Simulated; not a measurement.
# Geometry relaxation, with input and output: C6H8AsCu (charge +1) (part 2 of 2)

The same run, continued: C6H8AsCu (Cu(AsH3)Ph), charge +1, multiplicity 2; UKS r2SCAN-D4/def2-SVP. The geometry: r2SCAN-D4/def2-SVP start.

## Trajectory as extended XYZ (Å, eV, eV/Å), 7 of the 31 frames kept, from step=1 to step=31
```
16
Properties=species:S:1:pos:R:3:forces:R:3 step=1 energy=-111804.27722
Cu   -0.0197   -0.0631    1.7347   -0.0265   0.3996  -0.7465
As   -0.0282   -0.0609    4.0251    0.0031  -0.0269   1.4108
H    -1.0409   -0.8662    4.8100    0.0296   0.0148  -0.2618
H    -0.2276    1.2387    4.7741    0.0046  -0.0392  -0.2683
H     1.1898   -0.5166    4.7985   -0.0334   0.0039  -0.2526
C    -0.0024   -0.0225   -0.1572   -0.0188   0.4176  -1.5787
C    -1.1927   -0.0908   -0.9157   -0.5456  -0.6658   0.5963
C    -1.1876   -0.0515   -2.3151   -0.1926   0.4276   0.1350
C     0.0213    0.0578   -3.0096   -0.0008   0.0184   0.0993
C     1.2184    0.1262   -2.2902    0.1252   0.4527   0.1370
C     1.2004    0.0860   -0.8909    0.6258  -0.5807   0.6075
H    -2.1615   -0.1756   -0.4078   -0.0395  -0.1933  -0.0877
H    -2.1327   -0.1057   -2.8670   -0.0002   0.1046   0.1406
H     0.0303    0.0891   -4.1039    0.0182  -0.2515   0.0155
H     2.1724    0.2120   -2.8223   -0.0184   0.1029   0.1400
H     2.1605    0.1431   -0.3629    0.0692  -0.1847  -0.0865
16
Properties=species:S:1:pos:R:3:forces:R:3 step=6 energy=-111804.66820
Cu   -0.0251    0.0882    1.5887   -0.0014   0.0272   0.1227
As   -0.0403    0.1570    3.9448    0.0033  -0.0342  -0.0711
H    -1.0711   -0.7172    4.6040    0.0064   0.0301   0.0169
H    -0.2449    1.4359    4.7094    0.0043  -0.0239  -0.0321
H     1.1980   -0.3644    4.6199   -0.0139   0.0265   0.0137
C     0.0292   -0.4338   -0.2237    0.0071  -0.0782  -0.1140
C    -1.2022   -0.4305   -0.8971   -0.0101   0.0231   0.0106
C    -1.2097    0.0198   -2.2224    0.0025  -0.0047  -0.0001
C     0.0001    0.3192   -2.8653   -0.0004   0.0056   0.0111
C     1.2277    0.1987   -2.1984   -0.0020  -0.0057   0.0009
C     1.2600   -0.2499   -0.8729    0.0059   0.0243   0.0105
H    -2.1384   -0.7261   -0.4122    0.0039  -0.0044   0.0039
H    -2.1577    0.0953   -2.7630   -0.0061   0.0069   0.0082
H    -0.0103    0.6020   -3.9223   -0.0005   0.0041   0.0066
H     2.1650    0.4123   -2.7204    0.0048   0.0079   0.0082
H     2.2197   -0.4066   -0.3694   -0.0039  -0.0048   0.0038
16
Properties=species:S:1:pos:R:3:forces:R:3 step=11 energy=-111804.69512
Cu    0.0092   -0.2040    1.5306   -0.0055  -0.0082   0.0094
As   -0.0410    0.1894    3.8384    0.0036  -0.0222  -0.0270
H    -1.0919   -0.5328    4.6347    0.0098   0.0120  -0.0058
H    -0.2576    1.5911    4.3330    0.0001   0.0109   0.0100
H     1.1810   -0.1820    4.6315   -0.0121   0.0101  -0.0046
C     0.0548   -0.7430   -0.2886    0.0023  -0.0030   0.0384
C    -1.1920   -0.6057   -0.9146    0.0350  -0.0214   0.0148
C    -1.2153    0.0731   -2.1392   -0.0043   0.0042  -0.0148
C    -0.0142    0.4817   -2.7349    0.0000   0.0264  -0.0158
C     1.2235    0.2503   -2.1195    0.0022   0.0105  -0.0171
C     1.2786   -0.4265   -0.8946   -0.0282  -0.0303   0.0094
H    -2.1184   -0.9849   -0.4713   -0.0025  -0.0038   0.0065
H    -2.1716    0.2471   -2.6412    0.0000   0.0042  -0.0054
H    -0.0407    0.9548   -3.7208   -0.0002   0.0105  -0.0004
H     2.1526    0.5614   -2.6060   -0.0010   0.0026  -0.0058
H     2.2431   -0.6700   -0.4374    0.0008  -0.0024   0.0079
16
Properties=species:S:1:pos:R:3:forces:R:3 step=16 energy=-111804.70426
Cu    0.0234   -0.4139    1.4247   -0.0087   0.0112  -0.0092
As   -0.0370    0.2558    3.6550   -0.0212   0.0282   0.0131
H    -1.0973   -0.3399    4.5373    0.0079  -0.0257  -0.0015
H    -0.2527    1.7104    3.9643    0.0064   0.0144  -0.0231
H     1.1785   -0.0014    4.4988    0.0100  -0.0176   0.0114
C     0.0684   -1.0522   -0.3660    0.0343   0.0713  -0.1698
C    -1.1853   -0.7908   -0.9380   -0.0024   0.0199   0.0181
C    -1.2200    0.1079   -2.0177    0.0542  -0.0322   0.0336
C    -0.0258    0.6349   -2.5321   -0.0325   0.0174  -0.0124
C     1.2172    0.2970   -1.9801   -0.0151  -0.0548   0.0531
C     1.2856   -0.6009   -0.9001   -0.0338   0.0203   0.0090
H    -2.1053   -1.2544   -0.5626    0.0330   0.0321  -0.0323
H    -2.1803    0.3685   -2.4732    0.0047  -0.0100   0.0142
H    -0.0637    1.3008   -3.4035    0.0018  -0.0748   0.0946
H     2.1407    0.7018   -2.4066   -0.0167  -0.0183   0.0228
H     2.2538   -0.9235   -0.5002   -0.0217   0.0184  -0.0215
16
Properties=species:S:1:pos:R:3:forces:R:3 step=21 energy=-111804.71373
Cu    0.0154   -0.4535    1.2467   -0.0023   0.0130   0.0177
As   -0.0452    0.3436    3.4261   -0.0024  -0.0028  -0.0073
H    -1.1024   -0.2132    4.3378    0.0071  -0.0031  -0.0024
H    -0.2486    1.8128    3.6692    0.0041  -0.0023  -0.0154
H     1.1742    0.1096    4.2728   -0.0065   0.0025   0.0064
C     0.0907   -1.3094   -0.4661    0.0117   0.0402  -0.0978
C    -1.1746   -0.9387   -0.9398    0.0160   0.0979  -0.0517
C    -1.2222    0.1258   -1.8644    0.0169  -0.0984   0.0833
C    -0.0366    0.7327   -2.2991   -0.0064   0.0813  -0.0645
C     1.2127    0.3197   -1.8191    0.0005  -0.0938   0.0768
C     1.2993   -0.7427   -0.8943   -0.0465   0.0831  -0.0481
H    -2.0890   -1.4599   -0.6345    0.0233   0.0136  -0.0123
H    -2.1902    0.4545   -2.2572    0.0313  -0.0135   0.0146
H    -0.0868    1.5384   -3.0430    0.0065  -0.1053   0.0969
H     2.1308    0.7977   -2.1772   -0.0336  -0.0212   0.0150
H     2.2725   -1.1174   -0.5579   -0.0196   0.0088  -0.0113
16
Properties=species:S:1:pos:R:3:forces:R:3 step=26 energy=-111804.72259
Cu    0.0387   -0.5380    1.0876   -0.0016   0.0057   0.0106
As   -0.0525    0.4083    3.1950   -0.0034   0.0023   0.0045
H    -1.1269   -0.0744    4.1283   -0.0014  -0.0020  -0.0052
H    -0.2657    1.8917    3.3075    0.0019  -0.0009  -0.0041
H     1.1466    0.2540    4.0876    0.0026  -0.0006  -0.0062
C     0.1166   -1.5137   -0.5936    0.0053  -0.0197  -0.0071
C    -1.1585   -1.0574   -0.9460   -0.0104   0.0340  -0.0127
C    -1.2218    0.1453   -1.6825   -0.0050  -0.0230   0.0191
C    -0.0457    0.8165   -2.0393   -0.0007   0.0173  -0.0259
C     1.2111    0.3286   -1.6614    0.0053  -0.0213   0.0231
C     1.3152   -0.8713   -0.9245    0.0095   0.0308  -0.0153
H    -2.0659   -1.6223   -0.7087   -0.0020  -0.0009  -0.0007
H    -2.1968    0.5350   -1.9909    0.0048  -0.0014   0.0030
H    -0.1095    1.7333   -2.6330    0.0002  -0.0161   0.0140
H     2.1221    0.8601   -1.9532   -0.0053  -0.0034   0.0024
H     2.2929   -1.2955   -0.6728    0.0002  -0.0007   0.0004
16
Properties=species:S:1:pos:R:3:forces:R:3 step=31 energy=-111804.72358
Cu    0.0334   -0.5583    1.0040   -0.0001   0.0036  -0.0002
As   -0.0576    0.4443    3.0785   -0.0033   0.0028   0.0010
H    -1.1356   -0.0043    4.0243    0.0012  -0.0051   0.0011
H    -0.2654    1.9311    3.1450    0.0031   0.0028  -0.0019
H     1.1417    0.3135    3.9743   -0.0007  -0.0007   0.0017
C     0.1268   -1.6009   -0.6634   -0.0016   0.0091  -0.0097
C    -1.1521   -1.1132   -0.9575    0.0071  -0.0095   0.0047
C    -1.2217    0.1466   -1.5935    0.0033   0.0055  -0.0022
C    -0.0489    0.8464   -1.9062   -0.0006  -0.0068   0.0071
C     1.2110    0.3297   -1.5769   -0.0022   0.0028  -0.0035
C     1.3221   -0.9269   -0.9406   -0.0062  -0.0073   0.0055
H    -2.0571   -1.6962   -0.7569   -0.0001   0.0018  -0.0003
H    -2.1996    0.5608   -1.8575   -0.0014  -0.0009  -0.0009
H    -0.1178    1.8095   -2.4190   -0.0002   0.0016  -0.0019
H     2.1194    0.8857   -1.8282    0.0009  -0.0007   0.0000
H     2.3013   -1.3678   -0.7264    0.0008   0.0010  -0.0003
```

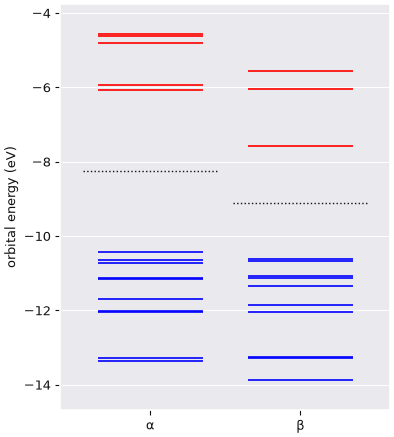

Orbital energies near the frontier for α and β spins; the dotted line parts filled from empty levels, and levels within 0.02 eV of each other stand side by side. α: highest filled −10.43 eV, lowest empty −6.06 eV, 4.37 eV apart; β: highest filled −10.61 eV, lowest empty −7.59 eV, 3.02 eV apart.

The run was set up as follows.

## The input
```yaml
crystal:
  periodic: [false, false, false]
  atoms:
    - {symbol: Cu, position_ang: [-0.019746, -0.063131, 1.734737]}
    - {symbol: As, position_ang: [-0.028235, -0.060919, 4.025075]}
    - {symbol: H, position_ang: [-1.040852, -0.866195, 4.809982]}
    - {symbol: H, position_ang: [-0.227560, 1.238747, 4.774121]}
    - {symbol: H, position_ang: [1.189758, -0.516564, 4.798530]}
    - {symbol: C, position_ang: [-0.002361, -0.022470, -0.157173]}
    - {symbol: C, position_ang: [-1.192687, -0.090820, -0.915690]}
    - {symbol: C, position_ang: [-1.187565, -0.051483, -2.315147]}
    - {symbol: C, position_ang: [0.021255, 0.057801, -3.009564]}
    - {symbol: C, position_ang: [1.218414, 0.126174, -2.290171]}
    - {symbol: C, position_ang: [1.200414, 0.086033, -0.890850]}
    - {symbol: H, position_ang: [-2.161465, -0.175648, -0.407775]}
    - {symbol: H, position_ang: [-2.132664, -0.105719, -2.866984]}
    - {symbol: H, position_ang: [0.030343, 0.089135, -4.103899]}
    - {symbol: H, position_ang: [2.172449, 0.211997, -2.822272]}
    - {symbol: H, position_ang: [2.160491, 0.143064, -0.362930]}
basis:
  gaussian: {orbitals: def2-SVP}
total_charge: 1
magnetization: {spin_polarized: true, initial_magnetization: 1}
hamiltonian: {xc: r2scan, dispersion: d4}
scf: {lower_state_search: "off"}
output: {orbitals: {seedname: orbitals}}
relax: {f_tol: 0.02, max_steps: 100}
```

Launch command:
```bash
dft run in.yaml --threads 2 --pin off --events-out ev --progress --plain --max-ram 32768MiB --backend cuda --devices 0, --max-vram 18GiB
```

## Results in brief

```tsv
quantity	value
outcome	converged
total energy	−111804.7236 eV
mean-field energy	−111804.5993 eV
dispersion energy	−0.1243 eV
⟨S²⟩	0.759
HOMO (either spin)	−10.43 eV
LUMO (either spin)	−7.59 eV
largest force (length of the vector) at the end	0.013 eV/Å
hardware	2 CPU threads and a GPU, shared host
wall time	2.6 min (CPU time 3.1 min)
peak memory	0.89 GiB
```

Hardware used: one NVIDIA H100 GPU, with 2 threads of AMD EPYC 7R13. The machine and GPU were shared, and the program was a development build.
